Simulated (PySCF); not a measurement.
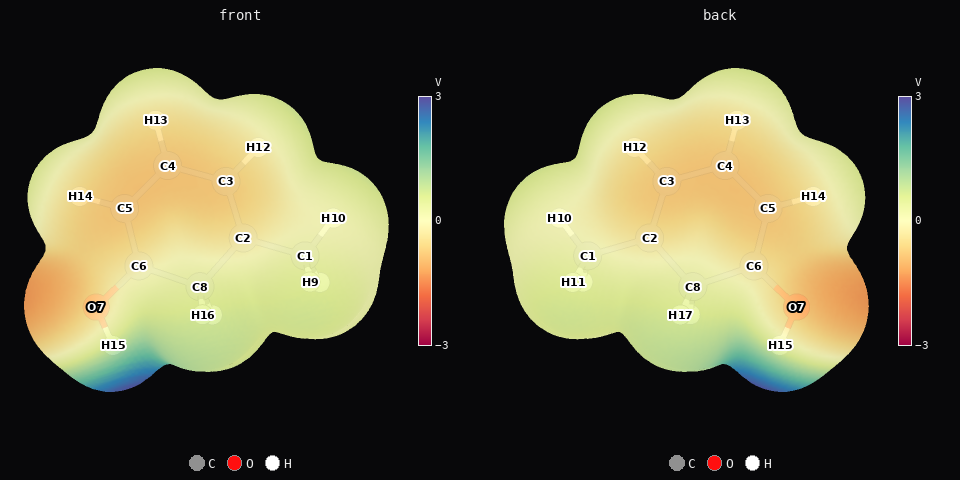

The picture shows: C$_{7}$H$_{9}$O (SMILES C[C]1C=CC=C(O)C1) (doublet). The molecular electrostatic potential painted on the density surface at 0.002 e/bohr³, seen from the front and from behind; red is negative and blue positive.

Geometry: GFN2-xTB.

Method: UKS B3LYP, pcH-1 on C H O, non-relativistic, mean-field spin-orbit, GIAO (PySCF 2.14.0, density-fitted response routines).

```xyz
17

C    -2.0784   -0.8331    0.6719
C    -0.8519   -0.0976    0.2423
C    -0.8229    1.2467    0.0488
C     0.3384    1.9199   -0.3564
C     1.5228    1.2054   -0.5769
C     1.5651   -0.1427   -0.4018
O     2.7313   -0.8204   -0.6234
C     0.3742   -0.9368    0.0305
H    -2.3553   -1.5866   -0.0681
H    -2.9156   -0.1525    0.8016
H    -1.9049   -1.3544    1.6153
H    -1.7244    1.8211    0.2107
H     0.3229    2.9873   -0.4995
H     2.4194    1.7172   -0.8897
H     2.6034   -1.7615   -0.4581
H     0.1585   -1.7188   -0.7195
H     0.6106   -1.4813    0.9624
```

### Where is the surface potential most negative and most positive?

The most negative region (about −1.3 V) lies over O7, the most positive (about +2.8 V) over H15. O7 is a likely acceptor of a hydrogen bond.

Timing: the PySCF run behind this (17 atoms in its input) took 2 min on one thread of Arm Neoverse N1, with a peak memory of 0.96 GiB. The host was shared with other jobs.
